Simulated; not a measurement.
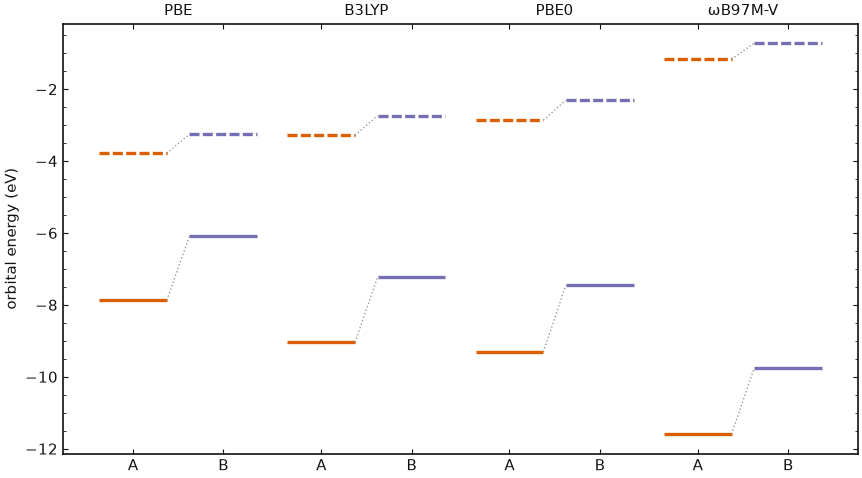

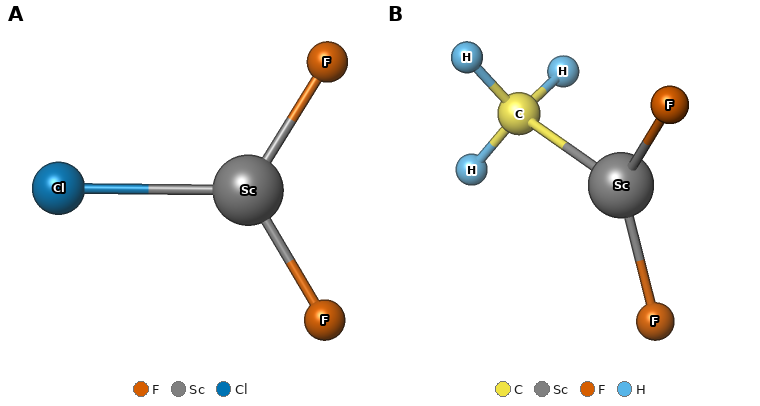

One change: A, ScClF₂ (SMILES [F][Sc]([F])[Cl]), becomes B, CH₃F₂Sc (SMILES [CH3][Sc]([F])[F]). Cl on Sc is replaced by CH₃. HOMO (solid) and LUMO (dashed) computed in def2-TZVPP at PBE0-D4/def2-TZVP geometries, both minima by their frequencies, gas phase.

**What does the change do to HOMO and LUMO?**

PBE: the HOMO rises by 1.78 eV, the LUMO rises by 0.53 eV, and the separation goes from 4.08 to 2.84 eV. B3LYP: the HOMO rises by 1.81 eV, the LUMO rises by 0.54 eV, and the separation goes from 5.75 to 4.49 eV. PBE0: the HOMO rises by 1.86 eV, the LUMO rises by 0.56 eV, and the separation goes from 6.44 to 5.15 eV. ωB97M-V: the HOMO rises by 1.83 eV, the LUMO rises by 0.45 eV, and the separation goes from 10.42 to 9.04 eV.

**Do the functionals agree on the effect?**

They agree on the direction for both levels; the HOMO shift lies between 1.78 and 1.86 eV and the LUMO shift between 0.45 and 0.56 eV, while the separations themselves differ by up to 6.3 eV between functionals.
